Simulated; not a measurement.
## Band-structure calculation, with input and output: EuClF

System: EuClF (slab, 3 atoms in the cell).
Method: DFT PBE+U+D3(BJ), scalar-relativistic, plane waves, PAW, Ueff = 6 eV on Eu f, spin-polarised.

It belongs to a series of runs on one base structure; here: field of +0.10 V/A along the normal, atoms held.

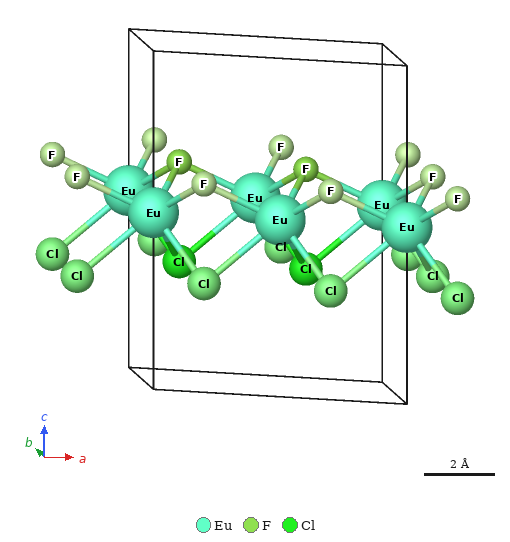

**Figure 1.** The structure as given in the input (ball-and-stick view of the 2 × 1 repeat of the cell, with the vacuum cut short, seen slightly off an axis; neighbours outside the cell are drawn fainter).

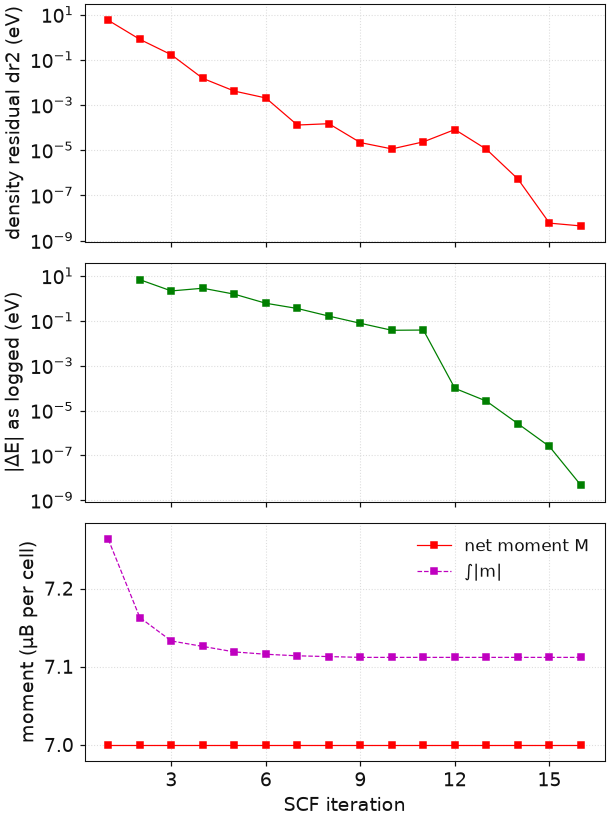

**Figure 2.** Convergence of the self-consistent field: density residual dr2, size of the energy change and magnetic moment against the SCF iteration. The residual falls unevenly and jumps up by a factor of two or more 2 times on the way down. The net moment stays at 7.0 μB per cell.

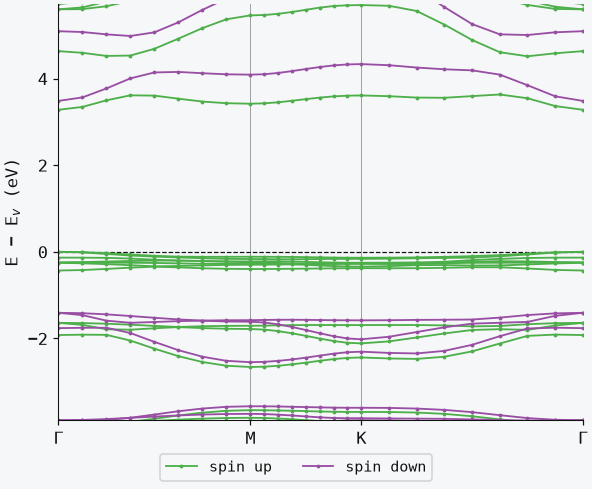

**Figure 3.** Band structure along Γ–M–K–Γ, with energies from the valence-band top. There is a gap of 3.28 eV on this path, direct, at Γ.

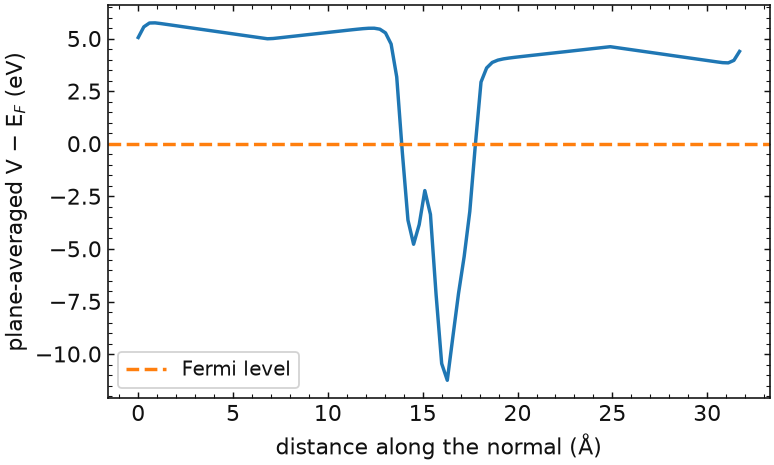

**Figure 4.** Plane average of the electrostatic potential energy of an electron across the cell, from the Fermi level.

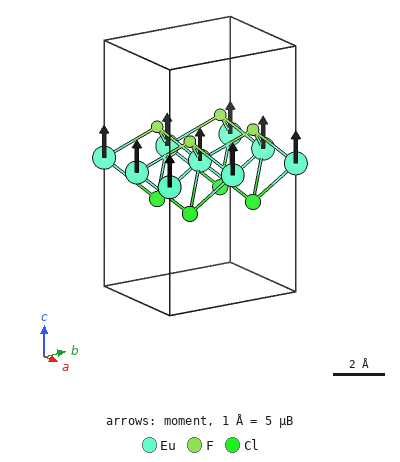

**Figure 5.** Magnetic moments of the sites as black arrows (ball-and-stick view of the 2 × 2 repeat of the cell, with the vacuum cut short, seen slightly off an axis); small moments hardly show. The run is collinear, so the axis drawn is arbitrary. Site moments: Eu1 (6.75 μB). They are counted near the atoms and needn't add up to the moment of the cell. Atoms are counted from 1 in the order of the input.

The input that produced these results follows, with the program's output.

Input:
```yaml
crystal:
  lattice:
    - [3.8820510919, 0.0, 0.0]
    - [-1.9410255459, 3.3619548644, 0.0]
    - [0.0, 0.0, 32.0]
  atoms:
    - { symbol: Eu, position: [0.0, 0.0, 0.5069619039], spin: 7.42 }
    - { symbol: F, position: [0.3333333333, 0.6666666667, 0.5421143287] }
    - { symbol: Cl, position: [0.3333333333, 0.6666666667, 0.4509237673] }
  periodic: [true, true, false]
basis:
  ecutwfc: 420
kpoints:
  mp_grid: { grid: [9, 9, 1] }
  band_path:
    path:
      - [0, 0, 0]
      - [0.5, 0, 0]
      - [0.3333333333333, 0.3333333333333, 0]
      - [0, 0, 0]
    npoints: 8
hamiltonian:
  xc: pbe
  dispersion: d3bj
  hubbard: { sites: [{ species: Eu, l: f, u_eff: 6.0 }] }
scf:
  occupations: { method: gaussian, width: 0.02 }
  lower_state_search: "off"
output:
  forces: true
  stress: true
  eigenvalues: true
  hubbard: { sites: [{ species: Eu, l: f }] }
  populations: true
magnetization:
  spin_polarized: true
efield:
  axis: 3
  amplitude: 0.1
```

Launched with:
```bash
dft run input.yaml --threads 4 --pin off --max-ram 10240MiB --backend cpu --events-out ev --progress --plain --runs-dir out
```

Log:
```
Eu: projections on atomic orbitals take those of the free atom [Kr 4d10] 4f7 5s2 5p6 5d0 6s2, of charge +0.00 (hamiltonian.pseudopotentials.projection_atoms); the dataset's partial waves leave at most 1.0e-3 of an orbital's norm unspanned inside its sphere
F: projections on atomic orbitals take those of the free atom [He] 2s2 2p5, of charge +0.00 (hamiltonian.pseudopotentials.projection_atoms); the dataset's partial waves leave at most 1.6e-8 of an orbital's norm unspanned inside its sphere
Cl: projections on atomic orbitals take those of the free atom [Ne] 3s2 3p5, of charge +0.00 (hamiltonian.pseudopotentials.projection_atoms); the dataset's partial waves leave at most 2.1e-7 of an orbital's norm unspanned inside its sphere
Engine: dft, aarch64-unknown-linux-gnu
Pseudopotentials: kind: paw
Pseudopotential: Eu, paw, valence charge 17, recommended cutoff 420 eV (normal), Eu.paw
Pseudopotential: F, paw, valence charge 7, recommended cutoff 420 eV (normal), F.paw
Pseudopotential: Cl, paw, valence charge 7, recommended cutoff 420 eV (normal), Cl.paw
Functional definition: PBE
  parameter kappa = 0.804
  parameter beta = 0.06672455060314922
  exchange = pbe_x(kappa = kappa, mu = beta*pi^2/3)
  correlation = pbe_c(beta = beta)
Crystal: 3 atoms, lattice volume = 417.641 Å³
Basis set: ecut = 420 eV, 8255 PW (Γ), exchange–correlation on 54×54×432 points (8 copies of the dense FFT grid, shifted against one another)
Bands: 24, of which v1, the nominal top of the filled ones, is band 16 counted from 1 (15 counted from 0)
Symmetry: 6 space group operations
k-points: 12 of 81 (time reversal used)
Non-local potential: Eu, projectors of the file, l = 0: 3, l = 1: 2, l = 2: 2, l = 3: 3
Non-local potential: F, projectors of the file, l = 0: 2, l = 1: 2, l = 2: 1
Non-local potential: Cl, projectors of the file, l = 0: 2, l = 1: 2, l = 2: 2
PAW form: soft (Blöchl's): semilocal exchange-correlation on the pseudo side does not see the compensation charge
PAW one-centre angular grid: Eu, 590 points (default); XC on 64 Gauss nodes
PAW one-centre angular grid: F, 110 points (default); XC on 64 Gauss nodes
PAW one-centre angular grid: Cl, 110 points (default); XC on 64 Gauss nodes
Initial density: superposition of atomic densities (neutral atoms: chi_scale 0, normalization atom, screened)
Starting moments: Σ|m| = 7.42 μB on 1 of 3 sites
Initial wavefunctions: pseudopotential atomic-orbital guess
Functional: x = pbe(κ = 0.804, μ = 0.2195149727645171), c = pbe(β = 0.06672455060314922)
SCF iter   1: F=—  HF=-10659.193782 eV  |F-HF|=—  |Δ(HF+E_count)|=         —  Δρ=9.84e-2 (↑9.84e-2 ↓7.38e-2)  dr2=5.62e0  dr2_m=2.76e1  M=7.000 μB ∫|m|=7.263 μB  β_m=1.00  ethr=3.10e-3  p=0.033 e·Å  V_vac-E_F(+/−)=8.25/6.99 eV  ⟨swp⟩=11.8  Hψ=3810  notcnv=0
efield: sawtooth ramp at fractional position 0.7778 (placed from the atoms, in the widest stretch of the axis that holds none; the zero of the levels goes with the place), width 0.4375; the density the first Hamiltonian is built on has a dipole p = 0.033 e·Å; `efield.dipole_correction` is off, so that where the cell repeats along the axis the dipole's images put a field D = 1.44e-2 V/Å through it; the planar-averaged density in the ramp window peaks in size at 3.9e-7 e/Å³
preconditioner: auto → Resta (q_TF=auto, 1.769 Å⁻¹)  ε∞=1.5  [insulator: Δε(μ)=4.346 eV  Ē_g=13.472 eV  σ=0.020 eV  W_gap=1.00  n_scr=18 (ndim 8)  ℏωp=9.4 eV  f_vac=0.791  D(μ)=0.00/eV (n_scr^D=0)  ε∞_Penn≈1.5  vacuum switching on, ρ_ref=1.3e-2 e/Å³]
spin=Collinear: Resta preconditioning applied to the charge; magnetization (m = ρ↑ − ρ↓) channel mixes plain (no charge-response kernel on spin).
SCF iter   2: F=—  HF=-10652.321694 eV  |F-HF|=—  |Δ(HF+E_count)|=    6.87e0  Δρ=1.58e-2 (↑1.58e-2 ↓8.43e-3)  dr2=8.09e-1  dr2_m=4.52e-1  M=7.000 μB ∫|m|=7.163 μB  β_m=1.00  ethr=3.10e-3  p=0.044 e·Å  V_vac-E_F(+/−)=6.69/5.58 eV  ⟨swp⟩=4.9  Hψ=1775  notcnv=0  defer=47
SCF iter   3: F=—  HF=-10654.486683 eV  |F-HF|=—  |Δ(HF+E_count)|=    2.16e0  Δρ=4.81e-3 (↑4.81e-3 ↓3.29e-3)  dr2=1.68e-1  dr2_m=1.27e-2  M=7.000 μB ∫|m|=7.133 μB  β_m=1.00  ethr=2.61e-3  p=0.101 e·Å  V_vac-E_F(+/−)=5.56/5.23 eV  ⟨swp⟩=5.3  Hψ=1592  notcnv=0  defer=44
SCF iter   4: F=—  HF=-10657.332957 eV  |F-HF|=—  |Δ(HF+E_count)|=    2.85e0  Δρ=1.81e-3 (↑1.81e-3 ↓1.75e-3)  dr2=1.51e-2  dr2_m=7.67e-3  M=7.000 μB ∫|m|=7.126 μB  β_m=0.30  ethr=5.43e-4  p=0.145 e·Å  V_vac-E_F(+/−)=4.74/5.02 eV  ⟨swp⟩=6.3  Hψ=1672  notcnv=0  defer=50
SCF iter   5: F=—  HF=-10658.882904 eV  |F-HF|=—  |Δ(HF+E_count)|=    1.55e0  Δρ=2.00e-3 (↑1.23e-3 ↓2.00e-3)  dr2=4.14e-3  dr2_m=9.15e-3  M=7.000 μB ∫|m|=7.119 μB  β_m=0.30  ethr=4.87e-5  p=0.153 e·Å  V_vac-E_F(+/−)=4.60/5.00 eV  ⟨swp⟩=6.8  Hψ=1995  notcnv=0  defer=47
SCF iter   6: F=—  HF=-10659.491961 eV  |F-HF|=—  |Δ(HF+E_count)|=   6.09e-1  Δρ=1.93e-3 (↑1.20e-3 ↓1.93e-3)  dr2=2.05e-3  dr2_m=9.10e-3  M=7.000 μB ∫|m|=7.116 μB  β_m=0.30  ethr=1.33e-5  p=0.157 e·Å  V_vac-E_F(+/−)=4.54/4.99 eV  ⟨swp⟩=4.7  Hψ=1510  notcnv=0  defer=51
SCF iter   7: F=—  HF=-10659.848128 eV  |F-HF|=—  |Δ(HF+E_count)|=   3.56e-1  Δρ=1.56e-3 (↑1.56e-3 ↓1.54e-3)  dr2=1.30e-4  dr2_m=9.16e-3  M=7.000 μB ∫|m|=7.114 μB  β_m=0.30  ethr=6.62e-6  p=0.157 e·Å  V_vac-E_F(+/−)=4.51/4.97 eV  ⟨swp⟩=3.9  Hψ=1546  notcnv=0  defer=42
SCF iter   8: F=—  HF=-10660.011073 eV  |F-HF|=—  |Δ(HF+E_count)|=   1.63e-1  Δρ=1.34e-3 (↑1.12e-3 ↓1.34e-3)  dr2=1.49e-4  dr2_m=5.80e-3  M=7.000 μB ∫|m|=7.113 μB  β_m=0.30  ethr=4.18e-7  p=0.157 e·Å  V_vac-E_F(+/−)=4.55/5.00 eV  ⟨swp⟩=4.7  Hψ=1701  notcnv=0  defer=36
SCF iter   9: F=—  HF=-10660.088864 eV  |F-HF|=—  |Δ(HF+E_count)|=   7.78e-2  Δρ=1.08e-3 (↑9.93e-4 ↓1.08e-3)  dr2=2.17e-5  dr2_m=4.09e-3  M=7.000 μB ∫|m|=7.112 μB  β_m=0.30  ethr=4.18e-7  p=0.156 e·Å  V_vac-E_F(+/−)=4.55/4.99 eV  ⟨swp⟩=4.8  Hψ=1575  notcnv=0  defer=41
Mixer restart at iter 9: flushing history
spin-set hold released at iteration 9 (site moments contracting): the magnetisation degrees of freedom join the quasi-Newton model from the next iteration; the mixer history was flushed
SCF iter  10: F=—  HF=-10660.126840 eV  |F-HF|=—  |Δ(HF+E_count)|=   3.80e-2  Δρ=8.72e-4 (↑8.08e-4 ↓8.72e-4)  dr2=1.14e-5  dr2_m=2.70e-3  M=7.000 μB ∫|m|=7.112 μB  β_m=0.64  ethr=7.00e-8  p=0.156 e·Å  V_vac-E_F(+/−)=4.55/4.99 eV  ⟨swp⟩=3.9  Hψ=1588  notcnv=0  defer=36
SCF iter  11: F=—  HF=-10660.165731 eV  |F-HF|=—  |Δ(HF+E_count)|=   3.89e-2  Δρ=2.33e-4 (↑2.33e-4 ↓1.60e-4)  dr2=2.34e-5  dr2_m=1.45e-4  M=7.000 μB ∫|m|=7.112 μB  β_m=0.82  ethr=3.69e-8  p=0.156 e·Å  V_vac-E_F(+/−)=4.54/4.98 eV  ⟨swp⟩=5.2  Hψ=2061  notcnv=0  defer=61
SCF iter  12: F=—  HF=-10660.165828 eV  |F-HF|=—  |Δ(HF+E_count)|=   9.75e-5  Δρ=8.38e-5 (↑8.38e-5 ↓6.94e-5)  dr2=8.21e-5  dr2_m=1.47e-6  M=7.000 μB ∫|m|=7.112 μB  β_m=0.67  ethr=3.69e-8  p=0.157 e·Å  V_vac-E_F(+/−)=4.55/5.00 eV  ⟨swp⟩=4.4  Hψ=1429  notcnv=0  defer=40
SCF iter  13: F=—  HF=-10660.165802 eV  |F-HF|=—  |Δ(HF+E_count)|=   2.63e-5  Δρ=4.38e-5 (↑4.38e-5 ↓2.15e-5)  dr2=1.10e-5  dr2_m=2.48e-6  M=7.000 μB ∫|m|=7.112 μB  β_m=0.58  ethr=3.69e-8  p=0.156 e·Å  V_vac-E_F(+/−)=4.55/4.98 eV  ⟨swp⟩=3.9  Hψ=1297  notcnv=0  defer=36
SCF iter  14: F=—  HF=-10660.165799 eV  |F-HF|=—  |Δ(HF+E_count)|=   2.59e-6  Δρ=1.42e-5 (↑1.42e-5 ↓3.60e-6)  dr2=5.31e-7  dr2_m=2.82e-7  M=7.000 μB ∫|m|=7.112 μB  β_m=0.47  ethr=3.55e-8  p=0.156 e·Å  V_vac-E_F(+/−)=4.55/4.99 eV  ⟨swp⟩=3.1  Hψ=1048  notcnv=0  defer=35
iter 15 met the thresholds in force, and the SCF goes on: an eigenvalue changes by 0.35 meV, over its tolerance of 0.07 meV (output.eigenvalues, Limitations)
SCF iter  15: F=-10660.165799 eV  HF=-10660.165799 eV  |F-HF|=4.90e-9  |Δ(HF+E_count)|=   2.49e-7  Δρ=2.21e-6 (↑2.21e-6 ↓1.48e-6)  dr2=5.91e-9  dr2_m=1.12e-8  M=7.000 μB ∫|m|=7.112 μB  β_m=0.64  ethr=3.23e-10  p=0.156 e·Å  V_vac-E_F(+/−)=4.55/4.99 eV  ⟨swp⟩=26.9  Hψ=5846  notcnv=0
SCF iter  16: F=-10660.165799 eV  HF=-10660.165799 eV  |F-HF|=3.63e-9  |Δ(HF+E_count)|=   4.63e-9  Δρ=8.66e-7 (↑6.12e-7 ↓8.66e-7)  dr2=4.44e-9  dr2_m=7.52e-10  M=7.000 μB ∫|m|=7.112 μB  ethr=1.91e-11  p=0.156 e·Å  V_vac-E_F(+/−)=4.55/4.99 eV  ⟨swp⟩=3.9  Hψ=2331  notcnv=0
SCF 1 converged in 16 iterations: F = -10660.165799 eV  dr2 = 4.44e-9
  greatest PAW one-centre occupation: 1.000 electrons in one spin orbital (limit 2), on the Eu atom at site 0 (counted from 0), in its partial waves of l = 0
NSCF: frozen V_eff on 25 k-points
efield: sawtooth ramp at fractional position 0.7778 (kept from the solve that this one continues, or follows in the run), width 0.4375; the density the first Hamiltonian is built on has a dipole p = 0.156 e·Å; `efield.dipole_correction` is off, so that where the cell repeats along the axis the dipole's images put a field D = 6.77e-2 V/Å through it; the planar-averaged density in the ramp window peaks in size at 1.6e-7 e/Å³
SCF converged after 16 iterations
an eigenvalue changed by more than its tolerance at an iteration that met the thresholds in force, so the SCF went on 1 time: the last check found none over its tolerance
Magnetization: 7.0000 μB (19.0000 up, 12.0000 down)
Absolute magnetization: 7.1123 μB (∫|ρ↑−ρ↓|, with the PAW one-centre terms)
Spin contamination: 0.0072 ħ² per cell (⟨S²⟩ above its minimum at these occupations)
Per-site moments (μB) at R_I (Å): [(6.749634512225204, 1.0344452107561835), (-0.01398460762847147, 1.0344452107561835), (-0.0280212003122113, 1.1840316193706384)]
Free energy (F): -10660.165799 eV
Harris-Foulkes:  -10660.165799 eV  (|F-HF|=3.63e-9)
Internal energy: -10660.165799 eV  (E = F + TS)
E sigma→0 (E₀):  -10660.165799 eV
Fermi energy:    -4.805943 eV
Dipole field:    D = 0.067717 V/Å  (p = 0.156292 e·Å, saw-weighted)
Work function:   not extracted (applied field tilts the vacuum); planar V_es + V_field profile in the machine report
Levels:          The Fermi level and band energies are counted from a zero that moves with the ramp; work functions are not
--- Per-component energies (eV) ---
  E_band       = -481.798681
  E_kinetic    = 717.385092
  E_local      = -47752.681495  (includes V_loc(G=0)·N_el)
  E_nonlocal   = 584.666971
  E_hartree    = 23353.840660
  E_xc         = -363.957340
  E_vxc        = -426.870204  (∫ρ·V_xc dr)
  E_hubbard    = 0.113249  (on-site DFT+U / exact-exchange correction)
  E_vhub       = -20.758208  (the Hubbard potential's part of the band-sum identity)
  E_paw        = -7252.632032  (= ΣΔE_a)
  E_vpaw       = -291.777408  (= ΣTr[D̂ρ^β])
  E_aug_tail   = 0.002142  (compensation charges beyond the density's cutoff)
  E_efield     = -0.015629  (sawtooth field / dipole correction)
  E_vefield    = 0.552462  (∫n·V_field dr)
  E_ewald      = 20053.451366
  E_disp       = -0.338783  (pairwise vdW)
  E_smearing   = -0.000000  (= −TS)
  E_closure    = 0.000000  (closes the sum)
  Σ components = -10660.165799   (vs F -10660.165799, Δ=0.00e0)
--- Forces (eV/Å), atoms counted from 1 ---
  atom   1  Eu     0.00000000    -0.00000000     0.07726034
  atom   2  F     -0.00000000     0.00000000    -0.04782570
  atom   3  Cl     0.00000000    -0.00000000    -0.02943784
  max |Σ_I F_I| component: 3.20e-6 eV/Å
--- 2D stress c σ (N/m, compression-positive) ---
        0.020747      -0.000000       0.000000
        0.000000       0.020747       0.000000
        0.000000       0.000000       0.000000
  P = ½ c Tr σ = 0.0207 N/m
--- Band table (eV; the first three rows and the last of 24) ---
  k-point 0 ↑: bands = ["-45.3486", "-28.6585", "-24.1852", "-24.1181", "-24.1181", "-19.9730", "-10.5506", "-10.4307", "-10.4307", "-8.3664", "-8.0846", "-8.0846", "-6.8769", "-6.6979", "-6.6923", "-6.6923", "-6.5794", "-6.4445", "-6.4445", "-3.1674", "-1.8129", "-0.8483", "-0.8483", "-0.7281"]
  k-point 1 ↑: bands = ["-45.3451", "-28.6687", "-24.2642", "-24.1311", "-24.0605", "-19.9587", "-10.5306", "-10.4241", "-10.4102", "-8.3540", "-8.2132", "-8.1011", "-6.8460", "-6.7256", "-6.6951", "-6.6721", "-6.5830", "-6.4863", "-6.4699", "-2.9847", "-1.9100", "-0.7987", "-0.7078", "-0.6075"]
  k-point 2 ↑: bands = ["-45.3362", "-28.6961", "-24.3452", "-24.1638", "-24.0334", "-19.9224", "-10.5486", "-10.3612", "-10.3317", "-8.5974", "-8.2251", "-8.1430", "-6.7971", "-6.7682", "-6.6999", "-6.6513", "-6.6153", "-6.5460", "-6.5241", "-2.8230", "-1.8441", "-0.5947", "-0.3667", "-0.3095"]
  k-point 11 ↓: bands = ["-42.1668", "-28.7360", "-22.1401", "-22.0862", "-21.8383", "-19.6629", "-10.3334", "-10.2857", "-10.0450", "-8.7502", "-8.4641", "-8.0271", "-2.1122", "-0.0217", "0.4958", "1.0423", "1.9219", "2.2492", "2.8127", "3.4447", "3.5046", "3.6504", "3.7708", "3.9372"]
Occupation matrices written to [file]
--- Löwdin populations: 3 sites ---
  site symbol       q [e]    m [muB]
     0     Eu     16.2612     7.0421
     1      F      7.4617    -0.0162
     2     Cl      7.2151    -0.0336
  spilling = 0.002002 (of n_electrons = 31.000000)
--- Occupation matrices: 1 shell (run DFT+U table (all-electron-ortho-atomic); ε = 2.40e-4) ---
  Eu0 f_4F: site group C3v (3m)
  Eu0 f_4F up     Tr n = 6.9785  λ = 0.990 0.997 0.997 0.998 0.998 0.998 0.999  [y(3x2-y2) 0.98 A1(1.00) | 2× xz2 0.25 E(1.00) | 2× z(x2-y2) 0.25 E(1.00) | x(x2-3y2) 1.00 A2(1.00) | z3 0.98 A1(1.00)]
  Eu0 f_4F dn     Tr n = 0.0164  λ = 0.002 0.002 0.002 0.002 0.003 0.004 0.004  [3× xz2 0.32 E(0.67) | x(x2-3y2) 1.00 A2(1.00) | z3 0.57 A1(1.00) | 2× z(x2-y2) 0.47 E(1.00)]
  Tr n, λ and their labels are of the run-group-symmetrised matrices; stabiliser: 6 of 12 elements of G0×{1,Θ} (closed), max defect 4.1e-15 at τ = 5.1e-5
```

File populations.tsv:
```
# site	symbol	l	j	q_up	q_dn
# orbitals = lowdin
# n_electrons = 31.000000
# spilling = 0.002002
# projection_atom_Eu: [Kr 4d10] 4f7 5s2 5p6 5d0 6s2
# projection_atom_F: [He] 2s2 2p5
# projection_atom_Cl: [Ne] 3s2 3p5
0	Eu	0_5S	-	0.975536	0.976808
0	Eu	0_6S	-	0.151105	0.134170
0	Eu	1_5P	-	2.986645	2.980315
0	Eu	2_5D	-	0.557226	0.496160
0	Eu	3_4F	-	6.981124	0.022072
1	F	0_2S	-	0.929155	0.928939
1	F	1_2P	-	2.793618	2.810011
2	Cl	0_3S	-	0.910129	0.910223
2	Cl	1_3P	-	2.680619	2.714079
```

Summary:

```json
{"quantity": "outcome", "value": "converged"}
{"quantity": "electrons treated", "value": "31"}
{"quantity": "free energy", "value": "−10660.1658 eV"}
{"quantity": "Fermi energy", "value": "−4.806 eV"}
{"quantity": "gap on the k-point mesh", "value": "3.28 eV"}
{"quantity": "gap on the band path", "value": "3.28 eV"}
{"quantity": "net moment of the cell", "value": "7.00 μB"}
{"quantity": "integrated absolute moment", "value": "7.11 μB"}
{"quantity": "largest force (length of the vector)", "value": "0.077 eV/Å"}
{"quantity": "hardware", "value": "4 threads of Arm Neoverse V2, 24 GiB of memory available, shared host"}
{"quantity": "wall time", "value": "19 s (CPU time 71 s)"}
{"quantity": "peak memory", "value": "0.94 GiB"}
```

Notes:

The electronic state found may not be the lowest one. DFT+U on an f shell has many self-consistent states, and spin–orbit coupling is left out here.
